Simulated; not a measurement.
GW calculation of NaF

The run: GW calculation of NaF (Fm-3m, 2 atoms in the cell). Method and program: DFT, LDA, plane waves, PAW, no spin polarisation.

The structure was built on a prototype by a generator. The geometry comes from this level: r2SCAN. It belongs to a series of runs on one base structure; here: G0W0 settings.

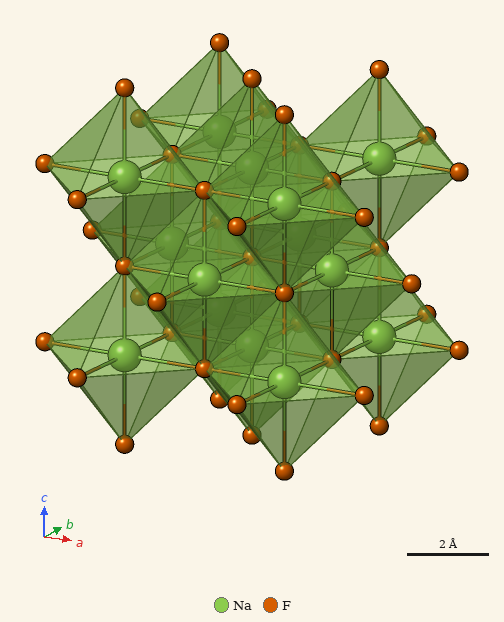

Figure 1. The input geometry (polyhedral view of the cell 4 times as large as that of the calculation, set on its symmetry axes, seen at an oblique angle; polyhedra are completed across the faces of the cell).

## Input file
```yaml
crystal:
  lattice:
    - [0.0, 2.2971680881, 2.2971680881]
    - [2.2971680881, 0.0, 2.2971680881]
    - [2.2971680881, 2.2971680881, 0.0]
  atoms:
    - { symbol: Na, position: [0.0, 0.0, 0.0] }
    - { symbol: F, position: [0.5, 0.5, 0.5] }
kpoints:
  mp_grid: { grid: [4, 4, 4] }
hamiltonian:
  xc: lda
scf:
  occupations: { method: fixed }
gw:
  n_empty_bands: 40
  ecut_chi: 60
  qp_bands: [v1, c1]
  qp_kpoints: band_edges
  screening: { model: contour_deformation }
  q_mesh: [2, 2, 2]
```

Run on 4 threads of Arm Neoverse N1, 98 GiB of memory available, shared host.

Launch command:
```bash
dft run input.yaml --threads 4 --pin off --max-ram 3686MiB --backend cpu --events-out ev --progress --plain --runs-dir out
```

## The program's output
```
Engine: dft, aarch64-unknown-linux-gnu
Pseudopotentials: kind: paw
Pseudopotential: Na, paw, valence charge 9, recommended cutoff 420 eV (normal), Na.paw
Pseudopotential: F, paw, valence charge 7, recommended cutoff 420 eV (normal), F.paw
Functional definition: SPW92
  exchange = slater_x
  correlation = pw_c
Crystal: 2 atoms, lattice volume = 24.244 Å³
Basis set: ecut = 420 eV, 459 PW (Γ)
Bands: 12, of which v1, the nominal top of the filled ones, is band 8 counted from 1 (7 counted from 0)
Symmetry: 48 space group operations
Space group: Fm-3m (ITA 225), of the structure as read, at distance tolerance 2.9e-5 Å
k-points: 8 of 64
Non-local potential: Na, projectors of the file, l = 0: 3, l = 1: 2, l = 2: 1
Non-local potential: F, projectors of the file, l = 0: 2, l = 1: 2, l = 2: 1
PAW form: soft (Blöchl's): semilocal exchange-correlation on the pseudo side does not see the compensation charge
PAW frozen core: Na, regenerated for the run's functional, and the local potential with it (the file was generated under x = pbe(κ = 0.804, μ = 0.2195149727645171), c = pbe(β = 0.06672455060314922))
PAW frozen core: F, regenerated for the run's functional, and the local potential with it (the file was generated under x = pbe(κ = 0.804, μ = 0.2195149727645171), c = pbe(β = 0.06672455060314922))
PAW one-centre angular grid: Na, 110 points (default); XC on 64 Gauss nodes
PAW one-centre angular grid: F, 110 points (default); XC on 64 Gauss nodes
Initial density: superposition of atomic densities (neutral atoms: chi_scale 0, normalization atom), corrected by the library's trained network
Initial wavefunctions: pseudopotential atomic-orbital guess
Functional: x = slater, c = lda
SCF iter   1: F=—  HF=-2263.100072 eV  |F-HF|=—  |Δ(HF+E_count)|=         —  Δρ=1.91e-2  dr2=6.15e-2  ethr=1.77e-3  ⟨swp⟩=4.6  Hψ=469  notcnv=0  defer=13
preconditioner: auto → none  [insulator: Δε(μ)=5.834 eV  Ē_g=25.970 eV  n_scr=8 (ndim 8)  ℏωp=28.2 eV  f_vac=0.108  ε∞_Penn≈2.2]
SCF iter   2: F=—  HF=-2263.080517 eV  |F-HF|=—  |Δ(HF+E_count)|=   1.96e-2  Δρ=9.80e-3  dr2=1.08e-2  ethr=3.84e-4  ⟨swp⟩=2.0  Hψ=205  notcnv=0  defer=14
SCF iter   3: F=—  HF=-2263.077048 eV  |F-HF|=—  |Δ(HF+E_count)|=   3.47e-3  Δρ=1.45e-3  dr2=3.79e-4  ethr=6.72e-5  ⟨swp⟩=2.0  Hψ=135  notcnv=0  defer=14
SCF iter   4: F=—  HF=-2263.076903 eV  |F-HF|=—  |Δ(HF+E_count)|=   1.45e-4  Δρ=4.64e-4  dr2=1.65e-5  ethr=2.37e-6  ⟨swp⟩=2.2  Hψ=154  notcnv=0  defer=9
SCF iter   5: F=—  HF=-2263.076895 eV  |F-HF|=—  |Δ(HF+E_count)|=   8.41e-6  Δρ=4.56e-5  dr2=3.88e-7  ethr=1.03e-7  ⟨swp⟩=2.0  Hψ=125  notcnv=0
SCF iter   6: F=-2263.076895 eV  HF=-2263.076895 eV  |F-HF|=5.09e-9  |Δ(HF+E_count)|=   8.51e-8  Δρ=5.95e-6  dr2=5.36e-9  ethr=6.25e-10  ⟨swp⟩=3.6  Hψ=335  notcnv=0
SCF 1 converged in 6 iterations: F = -2263.076895 eV  dr2 = 5.36e-9
  greatest PAW one-centre occupation: 0.999 electrons in one spin orbital (limit 2), on the Na atom at site 0 (counted from 0), in its partial waves of l = 0
```

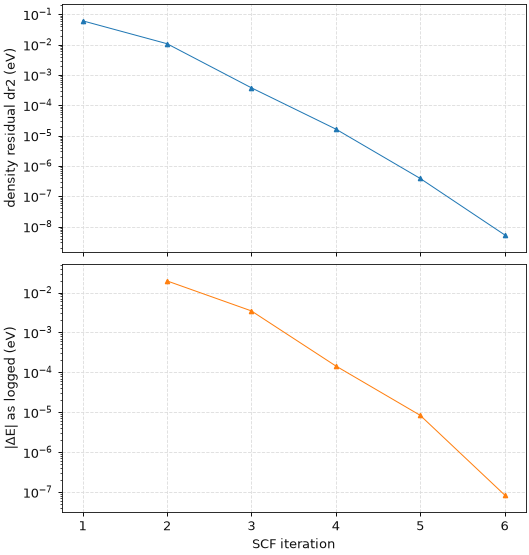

Figure 2. Convergence of the self-consistent field: density residual dr2 and size of the energy change against the SCF iteration. The residual falls at every step.

```
NSCF: frozen V_eff on 8 k-points
G₀W₀ screening: q 1/3
G₀W₀ screening: q 2/3
G₀W₀ screening: q 3/3
G₀W₀ self-energy: k 1/7
G₀W₀ self-energy: k 2/7
G₀W₀ self-energy: k 3/7
G₀W₀ self-energy: k 4/7
G₀W₀ self-energy: k 5/7
G₀W₀ self-energy: k 6/7
G₀W₀ self-energy: k 7/7
NSCF: frozen V_eff on 1 k-points
SCF converged after 6 iterations
Free energy (F): -2263.076895 eV
Harris-Foulkes:  -2263.076895 eV  (|F-HF|=5.09e-9)
Internal energy: -2263.076895 eV  (E = F + TS)
E sigma→0 (E₀):  -2263.076895 eV
Fermi energy:    0.771317 eV
--- Per-component energies (eV) ---
  E_band       = -233.982268
  E_kinetic    = 327.207498
  E_local      = -1674.583759  (includes V_loc(G=0)·N_el)
  E_nonlocal   = 192.504809
  E_hartree    = 589.964955
  E_xc         = -117.117172
  E_vxc        = -151.889061  (∫ρ·V_xc dr)
  E_paw        = -432.088705  (= ΣΔE_a)
  E_vpaw       = -107.151523  (= ΣTr[D̂ρ^β])
  E_aug_tail   = 0.002112  (compensation charges beyond the density's cutoff)
  E_ewald      = -1149.220775
  E_core_change = 0.254142  (= ΣΔE_core)
  E_smearing   = -0.000000  (= −TS)
  E_closure    = 0.000000  (closes the sum)
  Σ components = -2263.076895   (vs F -2263.076895, Δ=0.00e0)
--- Band table (eV; the first three rows and the last of 8) ---
  k-point 0: bands = ["-45.4832", "-18.0417", "-17.9376", "-17.9376", "-17.9376", "0.7713", "0.7713", "0.7713", "6.8838", "19.5053", "19.5053", "19.5053"]
  k-point 1: bands = ["-45.4749", "-18.5869", "-17.9445", "-17.9445", "-17.3174", "-0.1993", "0.6292", "0.6292", "8.7838", "15.6639", "20.3144", "20.3144"]
  k-point 2: bands = ["-45.4667", "-18.8145", "-17.9514", "-17.9514", "-17.0122", "-0.9404", "0.4929", "0.4929", "11.3328", "13.0919", "20.7513", "20.7513"]
  k-point 7: bands = ["-45.4615", "-18.3801", "-18.0498", "-18.0498", "-17.3400", "-0.1680", "-0.1680", "0.1543", "13.7494", "13.7494", "15.8972", "17.6036"]
--- G₀W₀: contour deformation, 5 samples at zero and on the imaginary axis and 2 off it, 8 q-points, 40 empty bands' worth ---
  eigenvalues of the whole cell's RPA ε∞ on this k-mesh (on a slab, of 1 + 4πα/V) = 1.8788, 1.8788, 1.8788; static W/v taken at q = 0 is 0.532244
  bands read: the sum over 48 bands ends inside a degenerate multiplet in 3 slots, whose members it reads at an even weight; the widest, k=1: bands 48 to 49 (counted from 1) at 1/2 each
  gw.qp_kpoints: band_edges: 7 of 8 stored k-points solved, in 1 pass; an edge of the gap read off the rows below is read off those points alone
    valence top: of the k-points left out ik 7 came nearest to being solved in a further pass, in band 8 (counted from 1, as in the quasiparticle table): it holds the edge there only if its correction is more favourable than any solved in that band by at least 0.595 eV; those differ by 0.087 eV
    conduction bottom: of the k-points left out ik 7 came nearest to being solved in a further pass, in band 9 (counted from 1, as in the quasiparticle table): it holds the edge there only if its correction is more favourable than any solved in that band by at least 6.806 eV; those differ by 0.325 eV
  `?` marks the rows in doubt; gw_qp.tsv's column doubts and the gw_qp event give each row's grounds
    ik  band        ε_KS         Σx   Σc(E_QP)       V_xc       Z   E_QP_lin       E_QP  E_QP is
     0     8      0.7713   -31.8243     5.3934   -23.7330  0.8051    -2.0232    -1.9265  root
     0     9      6.8838    -5.8409    -3.3782   -11.2508  0.8825     8.9472     8.9154  root
     1     8      0.6292   -31.4500     5.3359   -23.4354  0.8050    -2.1452    -2.0495  root
     1     9      8.7838    -7.5151    -3.1900   -12.8354  0.8762    10.9496    10.9141  root
     2     8      0.4929   -31.2384     5.3610   -23.1487  0.8042    -2.3374    -2.2358  root ?
     2     9     11.3328    -4.9571    -3.5208   -10.5886  0.8779    13.4829    13.4434  root
     3     8      0.5410   -31.2693     5.2722   -23.3200  0.8056    -2.2316    -2.1361  root
     3     9      9.3593    -7.8324    -3.1801   -13.1996  0.8744    11.5845    11.5464  root
     4     8      0.4142   -31.0801     5.2967   -23.0668  0.8048    -2.4028    -2.3025  root ?
     4     9     12.0688    -7.1197    -3.3658   -12.7824  0.8700    14.4141    14.3657  root
     5     8      0.4986   -31.1307     5.2854   -23.1692  0.8050    -2.2734    -2.1775  root
     5     9     10.9974    -7.6747    -3.2541   -13.1902  0.8715    13.3022    13.2586  root
     6     8      0.3379   -31.0742     5.3131   -22.9977  0.8046    -2.5308    -2.4255  root ?
     6     9     13.7178    -1.8617    -3.5229    -7.3567  0.8785    15.7261    15.6899  root
```

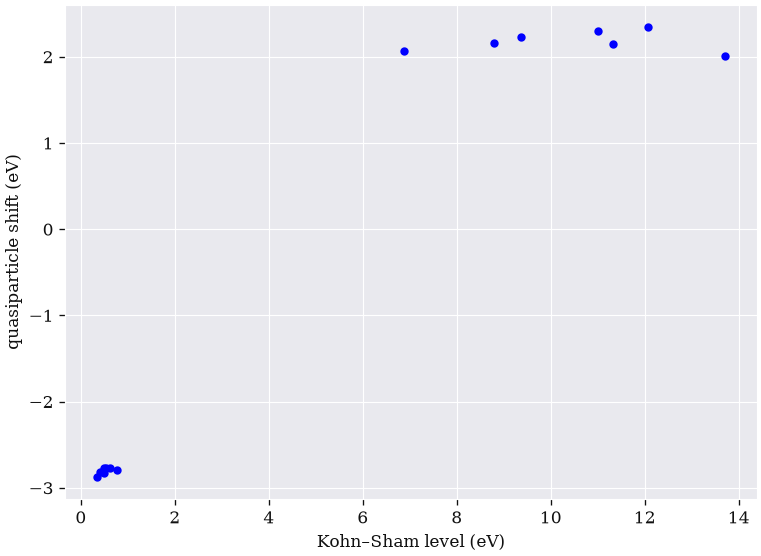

Figure 3. Quasiparticle corrections (linearised) against the Kohn–Sham levels, for the bands and k-points computed. On this mesh the gap goes from 6.11 to 10.84 eV.

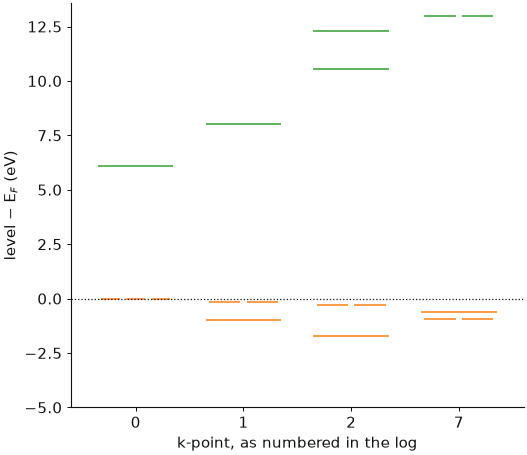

Figure 4. Kohn–Sham levels near the Fermi level (dotted) at the few k-points that the log prints; levels within 0.02 eV of each other stand side by side. Among these points the highest filled and lowest empty levels are 6.11 eV apart, which is the gap on the mesh.

## Summary

| quantity | value |
| --- | --- |
| outcome | converged |
| space group (tolerance 0.01 Å) | Fm-3m (225) |
| electrons treated | 16 |
| free energy | −2263.0769 eV |
| Fermi energy | 0.771 eV |
| gap on the k-point mesh | 6.11 eV |
| quasiparticle gap on the mesh | 10.84 eV |
| wall time | 0.97 s (CPU time 2.1 s) |
| peak memory | 0.25 GiB |

Settings chosen away from the usual ones: G0W0 settings. The GW levels are not extrapolated in basis or mesh.
